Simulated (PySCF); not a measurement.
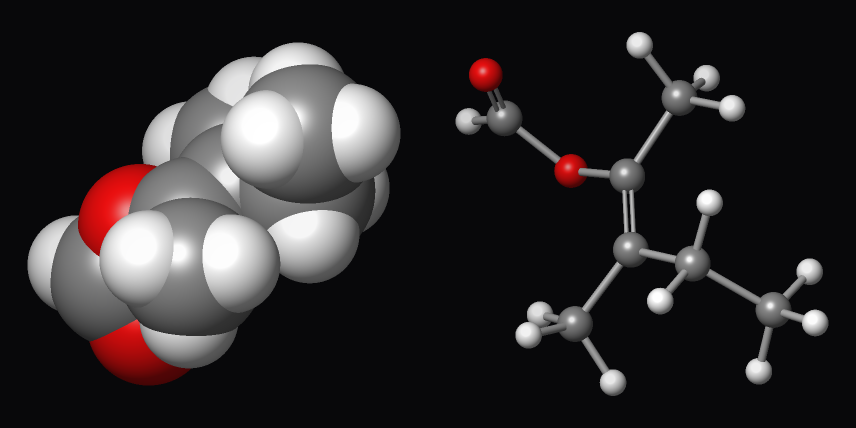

The same structure drawn twice, from different directions. Colours: carbon grey, oxygen red, hydrogen white.

Question: Count the atoms of each element.

Answer: C₇H₁₂O₂, 21 atoms: 7 carbon, 12 hydrogen and 2 oxygen.

Question: Describe its rings.

Answer: It has no ring.

Question: Name some functional groups or characteristic bonds that it holds.

Answer: Among them: ester, alkene.

Question: How many bonds of each kind are drawn?

Answer: 12 C–H, 5 C–C, 3 C–O.

More results for the same structure follow; atom numbers are the same in all pictures, views and colours differ. Computed geometry: PBE0-D3(BJ)/def2-SVP optimisation. No frequency run is at hand to confirm it as a minimum.

Symmetry

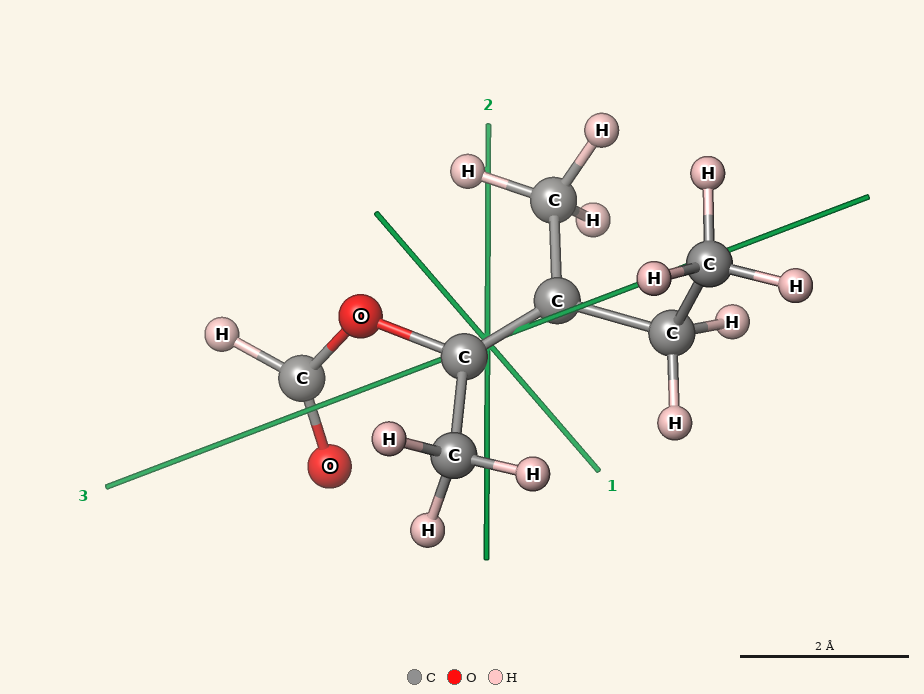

The three principal axes of inertia are drawn and numbered. Distant atoms are faded towards the background colour. No frequency run is at hand to confirm it as a minimum. Masses are those of the most abundant isotopes; constants are for the rigid equilibrium geometry.

Question: Which line is the a axis (least moment of inertia), which b and which c?

Answer: a is line 3, b is line 2, c is line 1; the moments are 170, 516, 601 u Å².

Question: Classify the rotor and give the rotational constants (GHz).

Answer: An asymmetric top (C1): A = 2.98, B = 0.979, C = 0.841 GHz. Ray's parameter κ is −0.87, close to the prolate limit.

Quadrupole coupling

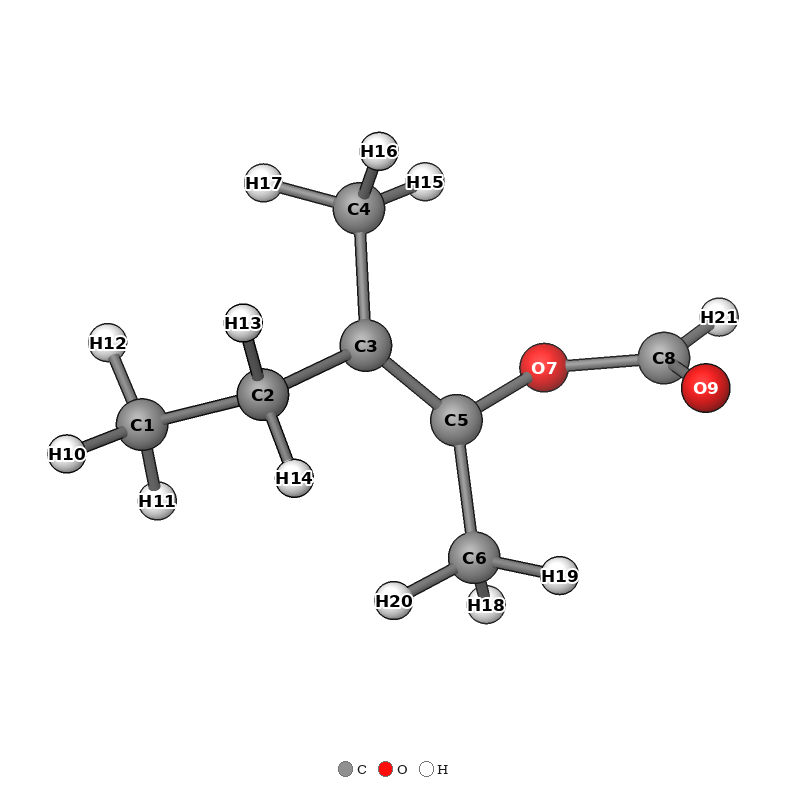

No frequency run is at hand to confirm it as a minimum. Electric field gradients from the ground-state density, PBE0/pcSseg-1 in acetone (IEF-PCM) (PySCF 2.14.0), non-relativistic apart from any core potentials.

Give the largest field-gradient component, the quadrupole coupling constant and the asymmetry for 17O at O7 (Q = −25.6 mb), 17O at O9 (Q = −25.6 mb).

```
atom  V_zz (a.u.)  e²qQ/h (MHz)     η
  O7        1.629         −9.80  0.35
  O9       −1.597          9.61  0.22
```

Electronic properties

No frequency run is at hand to confirm it as a minimum. Level of theory: PBE0/pcSseg-1 in methanol (IEF-PCM) (PySCF 2.14.0).

What does the calculation give?

- dipole moment: 2.52 D
- HOMO energy (Kohn–Sham orbital): −6.75 eV
- LUMO energy (Kohn–Sham orbital): −0.10 eV
- HOMO–LUMO gap: 6.65 eV

NMR shielding

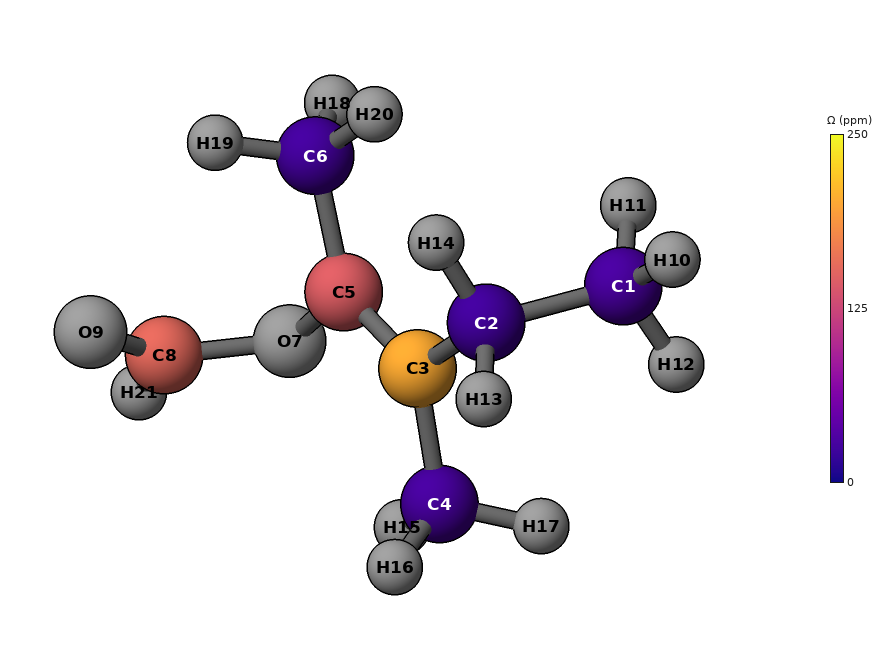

The C atoms are coloured by the span of their shielding tensor. No frequency run is at hand to confirm it as a minimum. Method: GIAO PBE0/pcSseg-1 NMR shielding, non-relativistic, IEF-PCM acetone (PySCF 2.14.0). Principal shieldings σ11 ≤ σ22 ≤ σ33, span Ω = σ33 − σ11, skew κ = 3(σiso − σ22)/Ω.

Question: Which C atom has the most anisotropic shielding?

Answer: C3, with a span of 202 ppm.

Give the shielding tensors of the C atoms.

| atom | σ11 | σ22 | σ33 | σiso | Ω | κ |
| --- | --- | --- | --- | --- | --- | --- |
| C1 | 155.4 | 170.4 | 186.0 | 170.6 | 30.6 | 0.02 |
| C2 | 144.7 | 154.6 | 171.2 | 156.8 | 26.5 | 0.26 |
| C3 | −50.7 | 48.8 | 151.5 | 49.9 | 202.1 | 0.02 |
| C4 | 154.5 | 167.6 | 184.2 | 168.8 | 29.7 | 0.12 |
| C5 | −58.5 | 83.0 | 87.8 | 37.4 | 146.2 | −0.93 |
| C6 | 157.8 | 163.4 | 185.6 | 168.9 | 27.8 | 0.59 |
| C8 | −81.5 | 62.9 | 73.3 | 18.2 | 154.8 | −0.87 |

Shieldings and span in ppm.

Wall-clock times with 21 atoms in the input: PBE0/pcSseg-1 NMR shielding (2 runs), 30 to 32 s each; PBE0-D3(BJ)/def2-SVP geometry optimisation, 2.7 min. They ran on one thread of Intel Xeon Platinum 8581C. The times give a sense of scale, and aren't a controlled comparison. The hosts were shared with other jobs, which can slow a run.
